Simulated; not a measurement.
# Run report: MoHCl3F3, molecular dynamics (part 1 of 3)

The run: molecular dynamics of MoHCl3F3, multiplicity 2. Method and program: UKS PBE/def2-SVP.

It belongs to a series of runs on one base structure; here: dynamics from the highest image of the converged band. Figures and captions count atoms from 1; the log counts them from 0 in places.

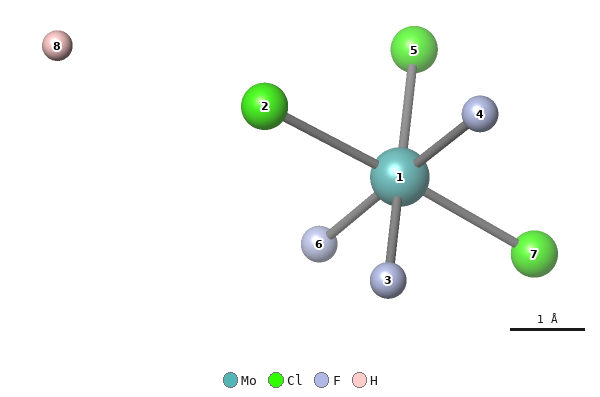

Figure 1. The structure as given in the input (ball-and-stick view, seen at a tilt; atoms are numbered from 1 in the order of the input). Sticks mark near contacts. Bond lengths as drawn: Cl–Mo 2.30 to 2.31 Å and F–Mo 1.85 to 1.86 Å.

**The input**
```yaml
crystal:
  periodic: [false, false, false]
  atoms:
    - { symbol: Mo, position_ang: [-0.095232, 0.0, -0.164168] }
    - { symbol: Cl, position_ang: [-0.230672, 0.0, 2.138518] }
    - { symbol: F, position_ang: [1.759907, 0.0, -0.008836] }
    - { symbol: F, position_ang: [-0.059308, 1.852718, -0.161119] }
    - { symbol: Cl, position_ang: [-2.382526, 0.0, -0.355514] }
    - { symbol: F, position_ang: [-0.059308, -1.852718, -0.161119] }
    - { symbol: Cl, position_ang: [0.154037, 0.0, -2.457185] }
    - { symbol: H, position_ang: [0.373101, 0.0, 5.649423] }
magnetization:
  spin_polarized: true
  initial_magnetization: 1
basis:
  gaussian: { orbitals: def2-SVP }
hamiltonian:
  xc: pbe
md:
  timestep: 0.5
  n_steps: 200
  ensemble: nve
  temperature: 100.0
  initial_velocities: maxwell_boltzmann
  seed: 11195
```

Launch command:
```bash
dft run input.yaml --threads 4 --pin off --max-ram 5120MiB --backend cpu --events-out ev --progress --plain --runs-dir out
```

**Output**
```
Engine: dft, aarch64-unknown-linux-gnu
Functional definition: PBE
  parameter kappa = 0.804
  parameter beta = 0.06672455060314922
  exchange = pbe_x(kappa = kappa, mu = beta*pi^2/3)
  correlation = pbe_c(beta = beta)
1390 factors; their error is unknown
mean field evaluation 1: about -47545.7862 eV, gradient 4.8e1 eV
mean field evaluation 2: about -47252.8163 eV, gradient 2.5e2 eV
mean field evaluation 4: about -47546.2937 eV, gradient 4.2e1 eV
mean field evaluation 8: about -47554.1880 eV, gradient 1.8e0 eV
mean field evaluation 16: about -47554.1330 eV, gradient 7.6e-4 eV
mean field evaluation 32: about -47554.1016 eV, gradient 1.2e0 eV
mean field evaluation 64: about -47544.9187 eV, gradient 2.0e1 eV
mean field evaluation 96: about -47552.1588 eV, gradient 1.9e1 eV
mean field -47554.13302838 eV, -1747.5821554438 hartree, gradient 2.3e-5 eV, S^2 0.750002; 4 other end points of the search recorded, 0 dependent functions left out
the calculation of the forces begins
reference -47554.13310953 eV, -1747.5821584263 hartree; 47, 46 occupied and 85, 86 virtual orbitals, 1390 factors
md step     0: t =     0.00 fs  T =   100.0 K  F+E_penalty+E_count = -47554.13302838 eV  E_kin = 0.077556 eV  conserved = -47554.05547238 eV  (329 SCF iters)
these checks for a lower state are left out or cut short: starts, cluster_reference, orbital_swaps, neighbouring_geometries, increment
1390 factors; their error is unknown
mean field -47554.13299210 eV, -1747.5821541108 hartree, gradient 1.1e-5 eV, S^2 0.750002; 0 other end points of the search recorded, 0 dependent functions left out
the calculation of the forces begins
reference -47554.13307322 eV, -1747.5821570916 hartree; 47, 46 occupied and 85, 86 virtual orbitals, 1390 factors
md step     1: t =     0.50 fs  T =   100.0 K  F+E_penalty+E_count = -47554.13299210 eV  E_kin = 0.077520 eV  conserved = -47554.05547228 eV  (32 SCF iters)
[... from here on the SCF iterations and repeated set-up lines of each step are left out, up to the last step ...]
md step     2: t =     1.00 fs  T =    99.8 K  F+E_penalty+E_count = -47554.13287459 eV  E_kin = 0.077402 eV  conserved = -47554.05547213 eV  (32 SCF iters)
md step     3: t =     1.50 fs  T =    99.5 K  F+E_penalty+E_count = -47554.13267764 eV  E_kin = 0.077206 eV  conserved = -47554.05547197 eV  (32 SCF iters)
md step     4: t =     2.00 fs  T =    99.2 K  F+E_penalty+E_count = -47554.13240362 eV  E_kin = 0.076932 eV  conserved = -47554.05547178 eV  (33 SCF iters)
md step     5: t =     2.50 fs  T =    98.7 K  F+E_penalty+E_count = -47554.13205554 eV  E_kin = 0.076584 eV  conserved = -47554.05547155 eV  (34 SCF iters)
md step     6: t =     3.00 fs  T =    98.2 K  F+E_penalty+E_count = -47554.13163690 eV  E_kin = 0.076166 eV  conserved = -47554.05547122 eV  (32 SCF iters)
md step     7: t =     3.50 fs  T =    97.6 K  F+E_penalty+E_count = -47554.13115199 eV  E_kin = 0.075681 eV  conserved = -47554.05547094 eV  (33 SCF iters)
md step     8: t =     4.00 fs  T =    96.9 K  F+E_penalty+E_count = -47554.13060538 eV  E_kin = 0.075135 eV  conserved = -47554.05547063 eV  (33 SCF iters)
md step     9: t =     4.50 fs  T =    96.1 K  F+E_penalty+E_count = -47554.13000218 eV  E_kin = 0.074532 eV  conserved = -47554.05547029 eV  (33 SCF iters)
md step    10: t =     5.00 fs  T =    95.3 K  F+E_penalty+E_count = -47554.12934840 eV  E_kin = 0.073878 eV  conserved = -47554.05547040 eV  (32 SCF iters)
md step    11: t =     5.50 fs  T =    94.4 K  F+E_penalty+E_count = -47554.12864904 eV  E_kin = 0.073179 eV  conserved = -47554.05547002 eV  (30 SCF iters)
md step    12: t =     6.00 fs  T =    93.4 K  F+E_penalty+E_count = -47554.12791082 eV  E_kin = 0.072441 eV  conserved = -47554.05546962 eV  (32 SCF iters)
md step    13: t =     6.50 fs  T =    92.4 K  F+E_penalty+E_count = -47554.12714026 eV  E_kin = 0.071671 eV  conserved = -47554.05546921 eV  (31 SCF iters)
md step    14: t =     7.00 fs  T =    91.4 K  F+E_penalty+E_count = -47554.12634411 eV  E_kin = 0.070875 eV  conserved = -47554.05546878 eV  (31 SCF iters)
md step    15: t =     7.50 fs  T =    90.3 K  F+E_penalty+E_count = -47554.12552921 eV  E_kin = 0.070061 eV  conserved = -47554.05546835 eV  (31 SCF iters)
md step    16: t =     8.00 fs  T =    89.3 K  F+E_penalty+E_count = -47554.12470245 eV  E_kin = 0.069235 eV  conserved = -47554.05546792 eV  (33 SCF iters)
md step    17: t =     8.50 fs  T =    88.2 K  F+E_penalty+E_count = -47554.12387067 eV  E_kin = 0.068403 eV  conserved = -47554.05546749 eV  (33 SCF iters)
md step    18: t =     9.00 fs  T =    87.1 K  F+E_penalty+E_count = -47554.12304063 eV  E_kin = 0.067574 eV  conserved = -47554.05546709 eV  (33 SCF iters)
md step    19: t =     9.50 fs  T =    86.1 K  F+E_penalty+E_count = -47554.12221878 eV  E_kin = 0.066752 eV  conserved = -47554.05546670 eV  (35 SCF iters)
md step    20: t =    10.00 fs  T =    85.0 K  F+E_penalty+E_count = -47554.12141128 eV  E_kin = 0.065945 eV  conserved = -47554.05546633 eV  (35 SCF iters)
md step    21: t =    10.50 fs  T =    84.0 K  F+E_penalty+E_count = -47554.12062390 eV  E_kin = 0.065158 eV  conserved = -47554.05546600 eV  (35 SCF iters)
md step    22: t =    11.00 fs  T =    83.0 K  F+E_penalty+E_count = -47554.11986188 eV  E_kin = 0.064396 eV  conserved = -47554.05546570 eV  (34 SCF iters)
md step    23: t =    11.50 fs  T =    82.1 K  F+E_penalty+E_count = -47554.11912986 eV  E_kin = 0.063664 eV  conserved = -47554.05546542 eV  (33 SCF iters)
md step    24: t =    12.00 fs  T =    81.2 K  F+E_penalty+E_count = -47554.11843191 eV  E_kin = 0.062967 eV  conserved = -47554.05546523 eV  (33 SCF iters)
md step    25: t =    12.50 fs  T =    80.3 K  F+E_penalty+E_count = -47554.11777128 eV  E_kin = 0.062306 eV  conserved = -47554.05546506 eV  (31 SCF iters)
md step    26: t =    13.00 fs  T =    79.5 K  F+E_penalty+E_count = -47554.11715055 eV  E_kin = 0.061686 eV  conserved = -47554.05546495 eV  (33 SCF iters)
md step    27: t =    13.50 fs  T =    78.8 K  F+E_penalty+E_count = -47554.11657149 eV  E_kin = 0.061107 eV  conserved = -47554.05546489 eV  (32 SCF iters)
md step    28: t =    14.00 fs  T =    78.1 K  F+E_penalty+E_count = -47554.11603510 eV  E_kin = 0.060570 eV  conserved = -47554.05546487 eV  (32 SCF iters)
md step    29: t =    14.50 fs  T =    77.5 K  F+E_penalty+E_count = -47554.11554161 eV  E_kin = 0.060077 eV  conserved = -47554.05546491 eV  (31 SCF iters)
md step    30: t =    15.00 fs  T =    76.9 K  F+E_penalty+E_count = -47554.11509045 eV  E_kin = 0.059625 eV  conserved = -47554.05546499 eV  (31 SCF iters)
md step    31: t =    15.50 fs  T =    76.4 K  F+E_penalty+E_count = -47554.11468038 eV  E_kin = 0.059215 eV  conserved = -47554.05546512 eV  (31 SCF iters)
md step    32: t =    16.00 fs  T =    75.9 K  F+E_penalty+E_count = -47554.11430947 eV  E_kin = 0.058844 eV  conserved = -47554.05546529 eV  (30 SCF iters)
md step    33: t =    16.50 fs  T =    75.4 K  F+E_penalty+E_count = -47554.11397517 eV  E_kin = 0.058510 eV  conserved = -47554.05546548 eV  (32 SCF iters)
md step    34: t =    17.00 fs  T =    75.1 K  F+E_penalty+E_count = -47554.11367440 eV  E_kin = 0.058209 eV  conserved = -47554.05546571 eV  (32 SCF iters)
md step    35: t =    17.50 fs  T =    74.7 K  F+E_penalty+E_count = -47554.11340385 eV  E_kin = 0.057938 eV  conserved = -47554.05546616 eV  (31 SCF iters)
md step    36: t =    18.00 fs  T =    74.4 K  F+E_penalty+E_count = -47554.11315923 eV  E_kin = 0.057693 eV  conserved = -47554.05546645 eV  (32 SCF iters)
md step    37: t =    18.50 fs  T =    74.1 K  F+E_penalty+E_count = -47554.11293607 eV  E_kin = 0.057470 eV  conserved = -47554.05546626 eV  (31 SCF iters)
md step    38: t =    19.00 fs  T =    73.8 K  F+E_penalty+E_count = -47554.11273102 eV  E_kin = 0.057264 eV  conserved = -47554.05546661 eV  (31 SCF iters)
md step    39: t =    19.50 fs  T =    73.6 K  F+E_penalty+E_count = -47554.11253904 eV  E_kin = 0.057072 eV  conserved = -47554.05546690 eV  (31 SCF iters)
md step    40: t =    20.00 fs  T =    73.4 K  F+E_penalty+E_count = -47554.11235573 eV  E_kin = 0.056889 eV  conserved = -47554.05546718 eV  (32 SCF iters)
md step    41: t =    20.50 fs  T =    73.1 K  F+E_penalty+E_count = -47554.11217673 eV  E_kin = 0.056709 eV  conserved = -47554.05546745 eV  (32 SCF iters)
md step    42: t =    21.00 fs  T =    72.9 K  F+E_penalty+E_count = -47554.11199785 eV  E_kin = 0.056530 eV  conserved = -47554.05546770 eV  (31 SCF iters)
md step    43: t =    21.50 fs  T =    72.7 K  F+E_penalty+E_count = -47554.11181515 eV  E_kin = 0.056347 eV  conserved = -47554.05546793 eV  (31 SCF iters)
md step    44: t =    22.00 fs  T =    72.4 K  F+E_penalty+E_count = -47554.11162499 eV  E_kin = 0.056157 eV  conserved = -47554.05546812 eV  (31 SCF iters)
md step    45: t =    22.50 fs  T =    72.1 K  F+E_penalty+E_count = -47554.11142420 eV  E_kin = 0.055956 eV  conserved = -47554.05546829 eV  (30 SCF iters)
md step    46: t =    23.00 fs  T =    71.9 K  F+E_penalty+E_count = -47554.11121001 eV  E_kin = 0.055742 eV  conserved = -47554.05546845 eV  (31 SCF iters)
md step    47: t =    23.50 fs  T =    71.6 K  F+E_penalty+E_count = -47554.11098012 eV  E_kin = 0.055512 eV  conserved = -47554.05546856 eV  (32 SCF iters)
md step    48: t =    24.00 fs  T =    71.3 K  F+E_penalty+E_count = -47554.11073284 eV  E_kin = 0.055264 eV  conserved = -47554.05546863 eV  (31 SCF iters)
md step    49: t =    24.50 fs  T =    70.9 K  F+E_penalty+E_count = -47554.11046691 eV  E_kin = 0.054998 eV  conserved = -47554.05546856 eV  (31 SCF iters)
md step    50: t =    25.00 fs  T =    70.5 K  F+E_penalty+E_count = -47554.11018230 eV  E_kin = 0.054713 eV  conserved = -47554.05546882 eV  (30 SCF iters)
md step    51: t =    25.50 fs  T =    70.2 K  F+E_penalty+E_count = -47554.10987845 eV  E_kin = 0.054410 eV  conserved = -47554.05546877 eV  (31 SCF iters)
md step    52: t =    26.00 fs  T =    69.7 K  F+E_penalty+E_count = -47554.10955635 eV  E_kin = 0.054088 eV  conserved = -47554.05546869 eV  (30 SCF iters)
md step    53: t =    26.50 fs  T =    69.3 K  F+E_penalty+E_count = -47554.10921685 eV  E_kin = 0.053749 eV  conserved = -47554.05546810 eV  (31 SCF iters)
md step    54: t =    27.00 fs  T =    68.8 K  F+E_penalty+E_count = -47554.10886283 eV  E_kin = 0.053395 eV  conserved = -47554.05546793 eV  (31 SCF iters)
md step    55: t =    27.50 fs  T =    68.4 K  F+E_penalty+E_count = -47554.10849642 eV  E_kin = 0.053029 eV  conserved = -47554.05546777 eV  (31 SCF iters)
md step    56: t =    28.00 fs  T =    67.9 K  F+E_penalty+E_count = -47554.10812063 eV  E_kin = 0.052653 eV  conserved = -47554.05546755 eV  (30 SCF iters)
md step    57: t =    28.50 fs  T =    67.4 K  F+E_penalty+E_count = -47554.10773909 eV  E_kin = 0.052272 eV  conserved = -47554.05546730 eV  (30 SCF iters)
md step    58: t =    29.00 fs  T =    66.9 K  F+E_penalty+E_count = -47554.10735584 eV  E_kin = 0.051889 eV  conserved = -47554.05546702 eV  (31 SCF iters)
md step    59: t =    29.50 fs  T =    66.4 K  F+E_penalty+E_count = -47554.10697531 eV  E_kin = 0.051509 eV  conserved = -47554.05546672 eV  (32 SCF iters)
md step    60: t =    30.00 fs  T =    65.9 K  F+E_penalty+E_count = -47554.10660205 eV  E_kin = 0.051136 eV  conserved = -47554.05546622 eV  (31 SCF iters)
md step    61: t =    30.50 fs  T =    65.5 K  F+E_penalty+E_count = -47554.10624143 eV  E_kin = 0.050776 eV  conserved = -47554.05546590 eV  (31 SCF iters)
md step    62: t =    31.00 fs  T =    65.0 K  F+E_penalty+E_count = -47554.10589886 eV  E_kin = 0.050433 eV  conserved = -47554.05546604 eV  (32 SCF iters)
md step    63: t =    31.50 fs  T =    64.6 K  F+E_penalty+E_count = -47554.10557855 eV  E_kin = 0.050113 eV  conserved = -47554.05546572 eV  (31 SCF iters)
md step    64: t =    32.00 fs  T =    64.2 K  F+E_penalty+E_count = -47554.10528614 eV  E_kin = 0.049821 eV  conserved = -47554.05546543 eV  (31 SCF iters)
md step    65: t =    32.50 fs  T =    63.9 K  F+E_penalty+E_count = -47554.10502656 eV  E_kin = 0.049561 eV  conserved = -47554.05546513 eV  (31 SCF iters)
md step    66: t =    33.00 fs  T =    63.6 K  F+E_penalty+E_count = -47554.10480459 eV  E_kin = 0.049340 eV  conserved = -47554.05546486 eV  (31 SCF iters)
md step    67: t =    33.50 fs  T =    63.4 K  F+E_penalty+E_count = -47554.10462463 eV  E_kin = 0.049160 eV  conserved = -47554.05546461 eV  (31 SCF iters)
md step    68: t =    34.00 fs  T =    63.2 K  F+E_penalty+E_count = -47554.10449067 eV  E_kin = 0.049026 eV  conserved = -47554.05546438 eV  (31 SCF iters)
md step    69: t =    34.50 fs  T =    63.1 K  F+E_penalty+E_count = -47554.10440619 eV  E_kin = 0.048942 eV  conserved = -47554.05546420 eV  (31 SCF iters)
md step    70: t =    35.00 fs  T =    63.1 K  F+E_penalty+E_count = -47554.10437411 eV  E_kin = 0.048910 eV  conserved = -47554.05546405 eV  (31 SCF iters)
md step    71: t =    35.50 fs  T =    63.1 K  F+E_penalty+E_count = -47554.10439667 eV  E_kin = 0.048933 eV  conserved = -47554.05546394 eV  (31 SCF iters)
md step    72: t =    36.00 fs  T =    63.2 K  F+E_penalty+E_count = -47554.10447543 eV  E_kin = 0.049012 eV  conserved = -47554.05546389 eV  (30 SCF iters)
md step    73: t =    36.50 fs  T =    63.4 K  F+E_penalty+E_count = -47554.10461122 eV  E_kin = 0.049147 eV  conserved = -47554.05546388 eV  (31 SCF iters)
md step    74: t =    37.00 fs  T =    63.6 K  F+E_penalty+E_count = -47554.10480407 eV  E_kin = 0.049340 eV  conserved = -47554.05546393 eV  (31 SCF iters)
md step    75: t =    37.50 fs  T =    63.9 K  F+E_penalty+E_count = -47554.10505325 eV  E_kin = 0.049589 eV  conserved = -47554.05546402 eV  (32 SCF iters)
md step    76: t =    38.00 fs  T =    64.3 K  F+E_penalty+E_count = -47554.10535724 eV  E_kin = 0.049893 eV  conserved = -47554.05546416 eV  (31 SCF iters)
md step    77: t =    38.50 fs  T =    64.8 K  F+E_penalty+E_count = -47554.10571370 eV  E_kin = 0.050249 eV  conserved = -47554.05546431 eV  (31 SCF iters)
md step    78: t =    39.00 fs  T =    65.3 K  F+E_penalty+E_count = -47554.10611967 eV  E_kin = 0.050655 eV  conserved = -47554.05546453 eV  (31 SCF iters)
md step    79: t =    39.50 fs  T =    65.9 K  F+E_penalty+E_count = -47554.10657138 eV  E_kin = 0.051107 eV  conserved = -47554.05546481 eV  (31 SCF iters)
md step    80: t =    40.00 fs  T =    66.5 K  F+E_penalty+E_count = -47554.10706446 eV  E_kin = 0.051599 eV  conserved = -47554.05546512 eV  (32 SCF iters)
md step    81: t =    40.50 fs  T =    67.2 K  F+E_penalty+E_count = -47554.10759392 eV  E_kin = 0.052128 eV  conserved = -47554.05546546 eV  (31 SCF iters)
md step    82: t =    41.00 fs  T =    67.9 K  F+E_penalty+E_count = -47554.10815433 eV  E_kin = 0.052688 eV  conserved = -47554.05546585 eV  (31 SCF iters)
md step    83: t =    41.50 fs  T =    68.7 K  F+E_penalty+E_count = -47554.10873930 eV  E_kin = 0.053274 eV  conserved = -47554.05546577 eV  (31 SCF iters)
md step    84: t =    42.00 fs  T =    69.5 K  F+E_penalty+E_count = -47554.10934359 eV  E_kin = 0.053877 eV  conserved = -47554.05546617 eV  (31 SCF iters)
md step    85: t =    42.50 fs  T =    70.3 K  F+E_penalty+E_count = -47554.10996031 eV  E_kin = 0.054494 eV  conserved = -47554.05546657 eV  (33 SCF iters)
md step    86: t =    43.00 fs  T =    71.1 K  F+E_penalty+E_count = -47554.11058294 eV  E_kin = 0.055116 eV  conserved = -47554.05546698 eV  (32 SCF iters)
md step    87: t =    43.50 fs  T =    71.9 K  F+E_penalty+E_count = -47554.11120493 eV  E_kin = 0.055738 eV  conserved = -47554.05546739 eV  (32 SCF iters)
md step    88: t =    44.00 fs  T =    72.7 K  F+E_penalty+E_count = -47554.11181984 eV  E_kin = 0.056352 eV  conserved = -47554.05546778 eV  (32 SCF iters)
md step    89: t =    44.50 fs  T =    73.4 K  F+E_penalty+E_count = -47554.11242120 eV  E_kin = 0.056953 eV  conserved = -47554.05546791 eV  (33 SCF iters)
```

Cost: the PBE/def2-SVP dynamics run behind this (8 atoms in its input) took 12 min on 4 threads of Arm Neoverse V1, with a peak memory of 0.39 GiB. The host was shared, and the program was a development build.
